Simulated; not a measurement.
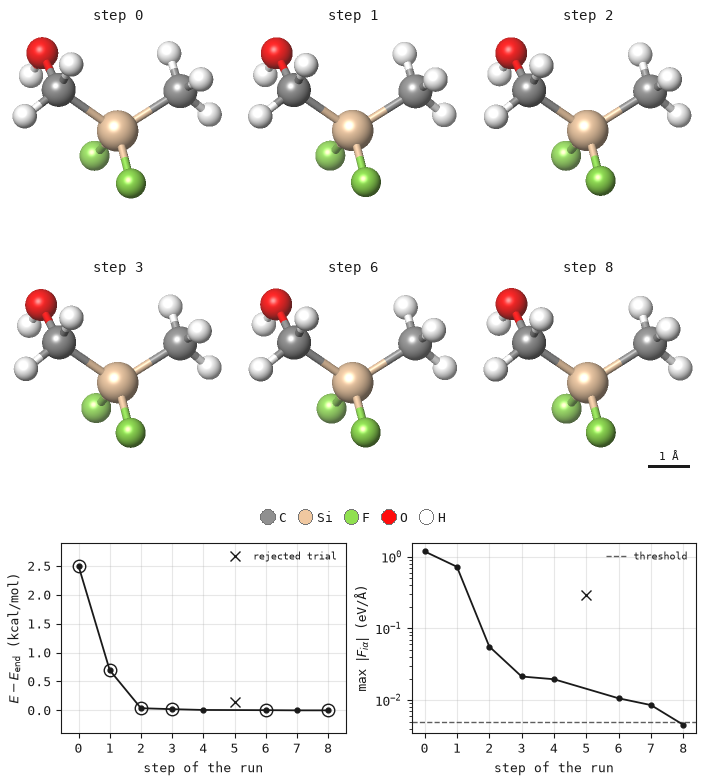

Frames of a relaxation of C2H6F2OSi, marked on the history of the run. A ball-and-stick model, seen at a tilt.

The start comes from PBE-D4/def2-SVP.

Level of theory: RKS PBE0-D4/def2-TZVP.

The input:
```yaml
crystal:
  periodic: [false, false, false]
  atoms:
    - {symbol: C, position_ang: [-1.566078, -0.436936, 0.637275]}
    - {symbol: Si, position_ang: [0.152367, -0.752655, 0.009152]}
    - {symbol: F, position_ang: [1.156441, -0.973919, 1.293808]}
    - {symbol: F, position_ang: [0.207671, -2.138620, -0.860921]}
    - {symbol: C, position_ang: [0.931382, 0.688984, -0.922300]}
    - {symbol: O, position_ang: [1.113621, 1.755338, 0.018806]}
    - {symbol: H, position_ang: [-1.870290, -1.194166, 1.387458]}
    - {symbol: H, position_ang: [-2.303587, -0.447546, -0.190881]}
    - {symbol: H, position_ang: [-1.593598, 0.564655, 1.113078]}
    - {symbol: H, position_ang: [0.253024, 1.068349, -1.715986]}
    - {symbol: H, position_ang: [1.876747, 0.394717, -1.441500]}
    - {symbol: H, position_ang: [1.719299, 1.416697, 0.706109]}
basis:
  gaussian: {orbitals: def2-TZVP}
hamiltonian: {xc: pbe0, dispersion: d4}
relax: {f_tol: 0.005, max_steps: 150}
```

Command:
```bash
dft run in.yaml --threads 4 --pin off --events-out ev --progress --plain --max-ram 10444MiB
```

> What happens along the run?

The atom that moves furthest after the best rigid fit is H12 (0.12 Å). Largest moves by element: H 0.12 Å, F 0.07 Å, O 0.07 Å, C 0.03 Å, Si 0.02 Å. Some distances before and after: Si2–F3 1.645 → 1.600 Å, Si2–F4 1.637 → 1.594 Å, C5–H11 1.118 → 1.099 Å, C1–Si2 1.857 → 1.840 Å. Among the angles between lasting bonds that change: Si2–C5–O6 107.3° → 109.8°, F4–Si2–C5 111.8° → 109.7°. After 7 accepted moves (8 points after the start) the energy has fallen by 2.50 kcal/mol. Largest force component: 1.2 eV/Å at the start, 0.0045 eV/Å at the end. The line search rejected the trial step at point 5 of the run, counted from 0. From step 0 to 1: F4 moves most (0.03 Å), energy −1.81 kcal/mol. From step 1 to 2: F4 moves most (0.03 Å), energy −0.66 kcal/mol. From step 2 to 3: energy −0.02 kcal/mol. From step 3 to 6: H9 moves most (0.04 Å), energy −0.02 kcal/mol. From step 6 to 8: H9 moves most (0.03 Å), energy 0.00 kcal/mol.

Run time: a run of the PBE0-D4/def2-TZVP relaxation behind this (12 atoms in its input) needed 66 s (wall time) on 4 threads of Arm Neoverse N1. The host was shared with other jobs. The program was a development build.
